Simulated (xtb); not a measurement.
# Geometry relaxation, with input and output: CH4Si (part 1 of 3)

- system: CH4Si
- method: GFN2-xTB (xtb 6.7.1 later snapshot)

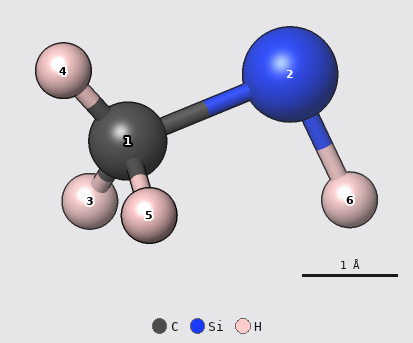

*The input geometry (ball-and-stick view, seen at a tilt; atoms are numbered from 1 in the order of the input).*

Bond lengths as drawn: C–H 1.07 to 1.27 Å, C–Si 1.92 Å and H–Si 1.50 Å.

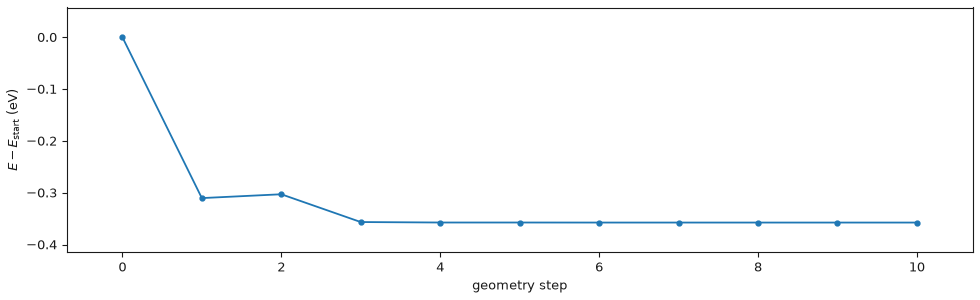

*Progress of the relaxation, step by step (steps are counted from 0).*

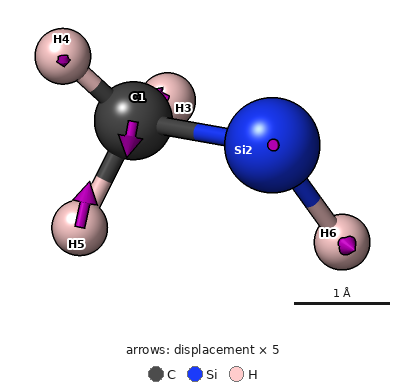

*The starting structure with the displacements as pink arrows, magnified 5 times (ball-and-stick view, seen at a tilt). The two geometries are laid on each other by the best rigid fit.*

H5 moves most after the best rigid fit: 0.10 Å. By element the largest moves are H 0.10 Å, C 0.08 Å, Si 0.02 Å. Among the contacts that change: C1–H5 1.266 → 1.091 Å, C1–H3 1.069 → 1.091 Å, Si2–H6 1.504 → 1.498 Å, C1–Si2 1.920 → 1.916 Å. Among the angles that change: H3–C1–H4 114.5° → 107.2°, Si2–C1–H5 106.1° → 111.2°, H3–C1–H5 104.2° → 107.4°. Over 10 geometry steps the energy falls by 0.358 eV. (Atoms are counted from 1 in the order of the input.)

The input that produced these results follows, with the program's output.

## Input file (struc.xyz)
```
6
CH4Si
C     -0.11873    -0.43913    -0.37083
Si     0.90395     0.23982     1.10558
H     -1.15869    -0.47589    -0.12695
H      0.27094    -1.34108    -0.78606
H     -0.04488     0.43776    -1.28069
H      0.08453     1.48122     1.32751
```

Command:
```bash
xtb struc.xyz --opt extreme > xtb.out
```

## The program's output
```
* xtb version 6.7.1
   ID    Z sym.   atoms
    1    6 C      1
    2   14 Si     2
    3    1 H      3-6

           -------------------------------------------------
          |                Calculation Setup                |
           -------------------------------------------------

          program call               : xtb struc.xyz --opt extreme
          coordinate file            : struc.xyz
          omp threads                :                     1

           -------------------------------------------------
          |                 G F N 2 - x T B                 |
           -------------------------------------------------

      * Hamiltonian:
        H0-scaling (s, p, d)           1.850000    2.230000    2.230000
        zeta-weighting                 0.500000
      * Dispersion:
        s8                             2.700000
        a1                             0.520000
        a2                             5.000000
        s9                             5.000000
      * Repulsion:
        kExp                           1.500000    1.000000
        rExp                           1.000000
      * Coulomb:
        alpha                          2.000000
        third order                    shell-resolved
        anisotropic                    true
        a3                             3.000000
        a5                             4.000000
        cn-shift                       1.200000
        cn-exp                         4.000000
        max-rad                        5.000000

          ...................................................
          :                      SETUP                      :
          :.................................................:
          :  # basis functions                  18          :
          :  # atomic orbitals                  17          :
          :  # shells                            9          :
          :  # electrons                        12          :
          :  max. iterations                   250          :
          :  Hamiltonian                  GFN2-xTB          :
          :  restarted?                      false          :
          :  GBSA solvation                  false          :
          :  PC potential                    false          :
          :  electronic temp.          300.0000000     K    :
          :  accuracy                    1.0000000          :
          :  -> integral cutoff          0.2500000E+02      :
          :  -> integral neglect         0.1000000E-07      :
          :  -> SCF convergence          0.1000000E-05 Eh   :
          :  -> wf. convergence          0.1000000E-03 e    :
          :  Broyden damping             0.4000000          :
          :  net charge                          0          :
          :  unpaired electrons                  0          :
          ...................................................

 iter      E             dE          RMSdq      gap      omega  full diag
   1     -5.8657673 -0.586577E+01  0.932E+00    1.70       0.0  T
   2     -5.8761811 -0.104137E-01  0.639E+00    1.98       1.0  T
   3     -5.8739024  0.227862E-02  0.256E+00    2.04       1.0  T
   4     -5.8789691 -0.506666E-02  0.696E-01    2.22       1.0  T
   5     -5.8792196 -0.250540E-03  0.351E-01    2.30       1.0  T
   6     -5.8793119 -0.922448E-04  0.132E-01    2.26       1.0  T
   7     -5.8793326 -0.206980E-04  0.754E-02    2.28       1.0  T
   8     -5.8793396 -0.702305E-05  0.635E-03    2.28       6.4  T
   9     -5.8793396  0.206059E-07  0.527E-03    2.28       7.7  T
  10     -5.8793396 -0.365634E-07  0.114E-03    2.28      35.7  T
  11     -5.8793396 -0.182973E-09  0.298E-04    2.28     136.8  T
  12     -5.8793396 -0.123939E-09  0.716E-05    2.28     570.1  T

   *** convergence criteria satisfied after 12 iterations ***

         #    Occupation            Energy/Eh            Energy/eV
      -------------------------------------------------------------
         1        2.0000           -0.6393851             -17.3986
         2        2.0000           -0.5326159             -14.4932
         3        2.0000           -0.4598122             -12.5121
         4        2.0000           -0.4413929             -12.0109
         5        2.0000           -0.3845290             -10.4636
         6        2.0000           -0.3149503              -8.5702 (HOMO)
         7                         -0.2312932              -6.2938 (LUMO)
         8                         -0.1675017              -4.5580
         9                         -0.0942266              -2.5640
        10                         -0.0569561              -1.5499
        11                         -0.0360335              -0.9805
       ...                                ...                  ...
        17                          0.6215152              16.9123
      -------------------------------------------------------------
                  HL-Gap            0.0836571 Eh            2.2764 eV
             Fermi-level           -0.2731217 Eh           -7.4320 eV

 SCC (total)                   0 d,  0 h,  0 min,  0.002 sec
 SCC setup                      ...        0 min,  0.000 sec (  2.483%)
 Dispersion                     ...        0 min,  0.000 sec (  1.135%)
 classical contributions        ...        0 min,  0.000 sec (  0.221%)
 integral evaluation            ...        0 min,  0.000 sec ( 12.311%)
 iterations                     ...        0 min,  0.001 sec ( 63.594%)
 molecular gradient             ...        0 min,  0.000 sec ( 17.735%)
 printout                       ...        0 min,  0.000 sec (  2.050%)

         :::::::::::::::::::::::::::::::::::::::::::::::::::::
         ::                     SUMMARY                     ::
         :::::::::::::::::::::::::::::::::::::::::::::::::::::
         :: total energy              -5.818136176186 Eh    ::
         :: gradient norm              0.093726496723 Eh/a0 ::
         :: HOMO-LUMO gap              2.276426157472 eV    ::
         ::.................................................::
         :: SCC energy                -5.879339526551 Eh    ::
         :: -> isotropic ES            0.003429229075 Eh    ::
         :: -> anisotropic ES         -0.000785574226 Eh    ::
         :: -> anisotropic XC         -0.005648169232 Eh    ::
         :: -> dispersion             -0.002310948500 Eh    ::
         :: repulsion energy           0.061203350364 Eh    ::
         :: add. restraining           0.000000000000 Eh    ::
         :: total charge              -0.000000000000 e     ::
         :::::::::::::::::::::::::::::::::::::::::::::::::::::

      -----------------------------------------------------------
     |                   =====================                   |
     |                        A N C O P T                        |
     |                   =====================                   |
     |               Approximate Normal Coordinate               |
     |                Rational Function Optimizer                |
      -----------------------------------------------------------

          ...................................................
          :                      SETUP                      :
          :.................................................:
          :   optimization level           extreme          :
          :   max. optcycles                   200          :
          :   ANC micro-cycles                  20          :
          :   degrees of freedom                12          :
          :.................................................:
          :   RF solver                   davidson          :
          :   write xtbopt.log                true          :
          :   linear?                        false          :
          :   energy convergence         0.5000000E-07 Eh   :
          :   grad. convergence          0.5000000E-04 Eh/α :
          :   maximum RF displ.          1.0000000          :
          :   Hlow (freq-cutoff)         0.1000000E-01      :
          :   Hmax (freq-cutoff)         5.0000000          :
          :   S6 in model hess.         20.0000000          :
          ...................................................

generating ANC from exact Hessian ...
Using Lindh-Hessian (1995)
 Shifting diagonal of input Hessian by    7.4759379279891909E-003
 Lowest  eigenvalues of input Hessian
    0.000000    0.000000    0.000000    0.000000    0.000000    0.000000
    0.010000    0.015560    0.026501    0.047378    0.062402    0.069538
    0.135921    0.312502    0.428812    0.621515    0.940500    1.159151
 Highest eigenvalues
    0.135921    0.312502    0.428812    0.621515    0.940500    1.159151

........................................................................
.............................. CYCLE    1 ..............................
........................................................................

 iter      E             dE          RMSdq      gap      omega  full diag
   1     -5.8793396 -0.587934E+01  0.452E-05    2.28       0.0  T
   2     -5.8793396 -0.205880E-11  0.128E-05    2.28    3185.5  T
   3     -5.8793396 -0.222045E-12  0.794E-06    2.28    5140.0  T
     SCC iter.                  ...        0 min,  0.000 sec
     gradient                   ...        0 min,  0.000 sec
 * total energy  :    -5.8181362 Eh     change       -0.4281020E-12 Eh
   gradient norm :     0.0937266 Eh/α   predicted     0.0000000E+00 (-100.00%)
   displ. norm   :     0.2174731 α      lambda       -0.1577217E-01
   maximum displ.:     0.1286107 α      in ANC's #6, #8, #10, ...

........................................................................
.............................. CYCLE    2 ..............................
........................................................................

 iter      E             dE          RMSdq      gap      omega  full diag
   1     -5.8952875 -0.589529E+01  0.500E-01    2.29       0.0  T
   2     -5.8953740 -0.864868E-04  0.267E-01    2.28       1.0  T
   3     -5.8953793 -0.534492E-05  0.168E-01    2.28       1.0  T
   4     -5.8953862 -0.687583E-05  0.932E-02    2.28       1.0  T
   5     -5.8953873 -0.115131E-05  0.353E-02    2.28       1.2  T
   6     -5.8953875 -0.157791E-06  0.710E-03    2.28       5.8  T
   7     -5.8953875 -0.101381E-07  0.980E-04    2.28      41.7  T
   8     -5.8953875 -0.269726E-09  0.445E-04    2.28      91.7  T
     SCC iter.                  ...        0 min,  0.000 sec
     gradient                   ...        0 min,  0.000 sec
 * total energy  :    -5.8295446 Eh     change       -0.1140844E-01 Eh
   gradient norm :     0.0419052 Eh/α   predicted    -0.8259051E-02 ( -27.61%)
   displ. norm   :     0.1969277 α      lambda       -0.6106365E-02
   maximum displ.:     0.1026439 α      in ANC's #10, #3, #8, ...

........................................................................
.............................. CYCLE    3 ..............................
........................................................................

 iter      E             dE          RMSdq      gap      omega  full diag
   1     -5.9045567 -0.590456E+01  0.625E-01    2.24       0.0  T
   2     -5.9045707 -0.140845E-04  0.374E-01    2.24       1.0  T
   3     -5.9045745 -0.375799E-05  0.897E-02    2.24       1.0  T
   4     -5.9045756 -0.112760E-05  0.523E-02    2.24       1.0  T
   5     -5.9045757 -0.114844E-06  0.132E-02    2.24       3.1  T
   6     -5.9045758 -0.256995E-07  0.478E-03    2.24       8.5  T
   7     -5.9045758 -0.359899E-08  0.789E-04    2.24      51.7  T
   8     -5.9045758 -0.297815E-10  0.407E-04    2.24     100.3  T
     SCC iter.                  ...        0 min,  0.000 sec
     gradient                   ...        0 min,  0.000 sec
 * total energy  :    -5.8292733 Eh     change        0.2712769E-03 Eh
   gradient norm :     0.0516791 Eh/α   predicted    -0.3171588E-02 (*******%)
   displ. norm   :     0.1300335 α      lambda       -0.4569229E-02
   maximum displ.:     0.0930559 α      in ANC's #3, #10, #8, ...

........................................................................
.............................. CYCLE    4 ..............................
........................................................................

 iter      E             dE          RMSdq      gap      omega  full diag
   1     -5.8987684 -0.589877E+01  0.543E-01    2.26       0.0  T
   2     -5.8987802 -0.118509E-04  0.367E-01    2.26       1.0  T
   3     -5.8987845 -0.425236E-05  0.120E-01    2.26       1.0  T
   4     -5.8987854 -0.977298E-06  0.599E-02    2.27       1.0  T
   5     -5.8987860 -0.577120E-06  0.155E-02    2.26       2.6  T
   6     -5.8987861 -0.506602E-07  0.548E-03    2.26       7.5  T
   7     -5.8987861 -0.221285E-08  0.815E-04    2.26      50.1  T
   8     -5.8987861 -0.559783E-10  0.419E-04    2.26      97.4  T
     SCC iter.                  ...        0 min,  0.000 sec
     gradient                   ...        0 min,  0.000 sec
 * total energy  :    -5.8312425 Eh     change       -0.1969168E-02 Eh
   gradient norm :     0.0061493 Eh/α   predicted    -0.2323244E-02 (  17.98%)
   displ. norm   :     0.0252893 α      lambda       -0.6880841E-04
   maximum displ.:     0.0204067 α      in ANC's #2, #6, #3, ...

........................................................................
.............................. CYCLE    5 ..............................
........................................................................

 iter      E             dE          RMSdq      gap      omega  full diag
   1     -5.8995309 -0.589953E+01  0.101E-01    2.26       0.0  T
   2     -5.8995313 -0.375927E-06  0.734E-02    2.26       1.0  T
   3     -5.8995314 -0.104603E-06  0.202E-02    2.26       2.0  T
   4     -5.8995315 -0.996040E-07  0.117E-02    2.26       3.5  T
   5     -5.8995315 -0.561740E-08  0.233E-03    2.26      17.5  T
   6     -5.8995315 -0.142506E-08  0.808E-04    2.26      50.5  T
   7     -5.8995315 -0.713642E-10  0.109E-04    2.26     375.9  T
     SCC iter.                  ...        0 min,  0.000 sec
     gradient                   ...        0 min,  0.000 sec
 * total energy  :    -5.8312760 Eh     change       -0.3344502E-04 Eh
   gradient norm :     0.0011526 Eh/α   predicted    -0.3442617E-04 (   2.93%)
   displ. norm   :     0.0162591 α      lambda       -0.7217927E-05
   maximum displ.:     0.0109198 α      in ANC's #3, #1, #6, ...

........................................................................
.............................. CYCLE    6 ..............................
........................................................................

 iter      E             dE          RMSdq      gap      omega  full diag
   1     -5.8997541 -0.589975E+01  0.626E-02    2.26       0.0  T
   2     -5.8997541 -0.841354E-07  0.436E-02    2.26       1.0  T
   3     -5.8997542 -0.364132E-07  0.112E-02    2.26       3.6  T
   4     -5.8997542 -0.135564E-07  0.733E-03    2.26       5.6  T
   5     -5.8997542 -0.486414E-08  0.134E-03    2.26      30.4  T
   6     -5.8997542 -0.706395E-10  0.228E-04    2.26     178.8  T
   7     -5.8997542 -0.757705E-11  0.848E-05    2.26     481.5  T
     SCC iter.                  ...        0 min,  0.000 sec
     gradient                   ...        0 min,  0.000 sec
 * total energy  :    -5.8312760 Eh     change       -0.7461553E-07 Eh
   gradient norm :     0.0011879 Eh/α   predicted    -0.3608059E-05 (4735.53%)
   displ. norm   :     0.0082277 α      lambda       -0.3955893E-05
   maximum displ.:     0.0065035 α      in ANC's #3, #5, #6, ...

........................................................................
.............................. CYCLE    7 ..............................
........................................................................
```

Run time: the xtb run behind this (6 atoms in its input) needed 0.03 s of wall time on one thread of Arm Neoverse V2. The host was shared with other jobs, which can slow a run.
